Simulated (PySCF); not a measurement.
C₄H₁₀O₂Si

The calculation's input:

```
{"job": {"kind": "uv", "xc": "CAM-B3LYP", "basis": "def2-SVPD", "nstates": 8, "ntriplets": 3}, "charge": 0, "multiplicity": 1}
C     -2.795672     0.863128     0.022474
C     -1.821638    -0.287974     0.229841
C     -0.377371     0.099669     0.010796
O     -0.050499     1.232773    -0.275058
Si     0.971331    -1.271593     0.187162
O      2.426691    -0.626127     0.432098
C      3.104699     0.410053    -0.226432
H     -3.819915     0.537162     0.186386
H     -2.569023     1.672471     0.712059
H     -2.706972     1.250277    -0.989867
H     -2.039992    -1.116538    -0.448593
H     -1.893292    -0.683646     1.246148
H      0.884882    -2.073280    -1.039146
H      0.808301    -2.030352     1.416095
H      2.446717     1.265818    -0.379520
H      3.476268     0.065815    -1.194129
H      3.948488     0.704372     0.398698
```

Launched as:

```sh
OMP_NUM_THREADS=1 python probes_run.py task.json out
```

Geometry: GFN2-xTB.

The calculation used PySCF 2.14.0, CAM-B3LYP/def2-SVPD, SCF density, gas phase.

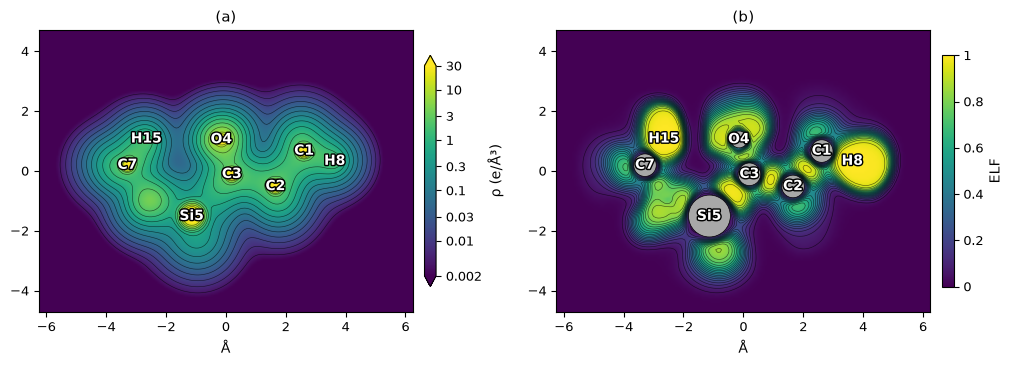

Figure 1. (a) total electron density; (b) electron localisation function on the plane of atoms C2, C1 and H8. Grey discs cover the atomic cores in the ELF map.

### What do the fields say about this system?

- The plane passes through C, O, Si and H nuclei.
- C–O (1.21 Å): ρ is about 3.3 e/Å³ halfway; the ELF peaks at about 0.90 between the atoms (a short, multiple covalent bond).
- C–C (1.51 Å): ρ is about 1.7 e/Å³ halfway; the ELF peaks at about 0.95 between the atoms: a shared electron pair.
- C–Si (1.93 Å): the density is about 0.94 e/Å³ at the midpoint; the ELF peaks at about 1 between the atoms, as expected for localised, covalent bonding.
- C–H (1.09 Å): the density is about 2 e/Å³ at the midpoint; the ELF climbs to about 1 towards the hydrogen, as it does in any bond to H (an ordinary covalent bond to hydrogen).
- The ELF also peaks beside O6 and O4, away from the bonds: lone-pair regions.

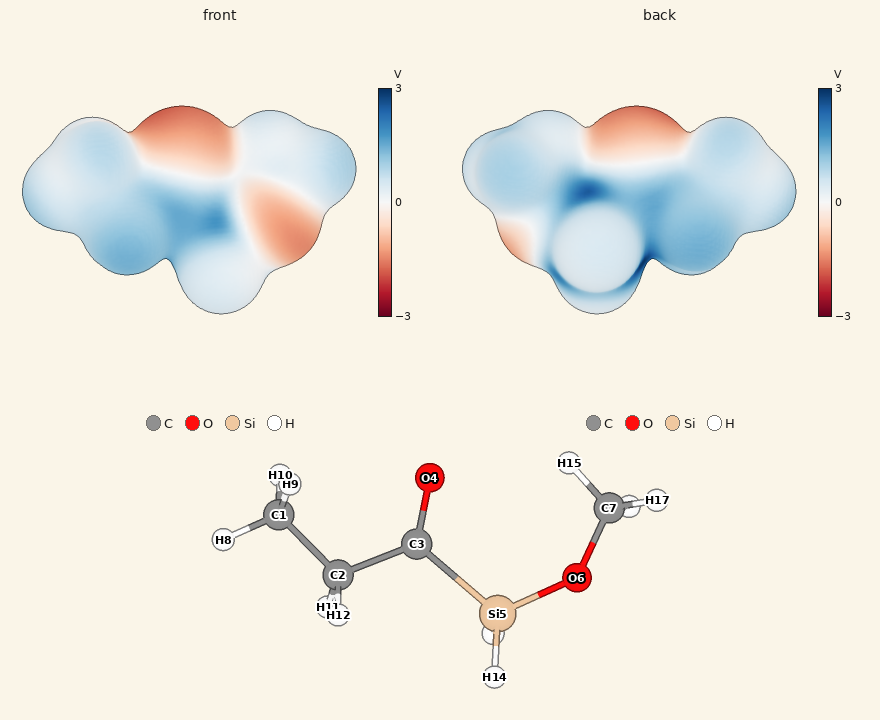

Figure 2. The molecular electrostatic potential painted on the density surface at 0.004 e/bohr³, seen from the front and from behind; the colour scale runs from red (negative) to blue (positive). The bare structure is drawn below in the same view.

### Describe the electrostatic potential map.

The most negative region (about −1.7 V) lies over O4, the most positive (about +2.6 V) over Si5. O4 is a likely acceptor of a hydrogen bond.

Run time: the TDDFT CAM-B3LYP/def2-SVPD run behind this (17 atoms in its input) needed 1.9 min (wall time) on one thread of Arm Neoverse N1, with a peak memory of 1.1 GiB. The host was shared with other jobs, which can slow a run.
